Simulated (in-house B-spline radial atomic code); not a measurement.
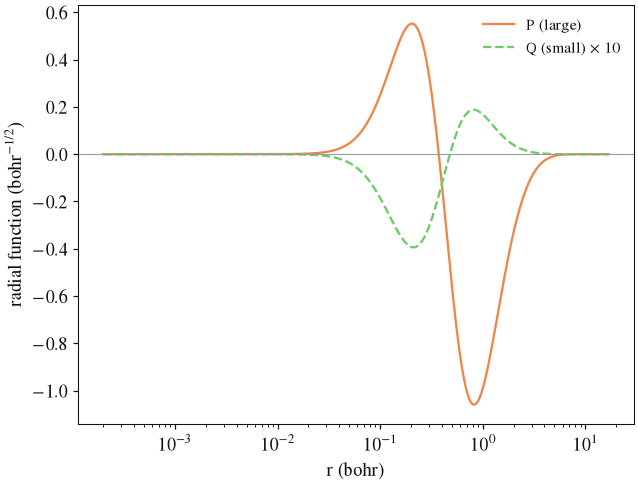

Fm⁺ (Z = 100, 99 electrons) in the configuration [Xe] 4f14 5d9 5f12 6s2 6p6 7s1 7p1 (open shells shared over both j by 2j + 1). Method: Dirac-Hartree-Fock, average of configuration, Fermi nucleus, basis-set limit; computed with an in-house B-spline radial code.

```
Z = 100
electrons = 99.0
configuration = [Xe] 4f14 5d9 5f12 6s2 6p6 7s1 7p1
hamiltonian = dirac
method = hf
spin_polarised = False
nucleus = fermi
rms_radius = 5.885171946257791
mass_number = 257
atomic_mass = 257.095105419
speed_of_light = 137.035999084
```

The plot shows the large and small radial components of the 5f7/2 spinor.

> What does the plot show?

The spinor has κ = −4: the large component has l = 3 and 1 radial node (r = 0.373 bohr), the small one has l = 4. The small component carries 0.053 % of the norm; ⟨r⟩ = 1.06 bohr and the eigenvalue is −27.5 eV.

The run behind this took 2.4 s of wall time on one thread (processor not recorded).
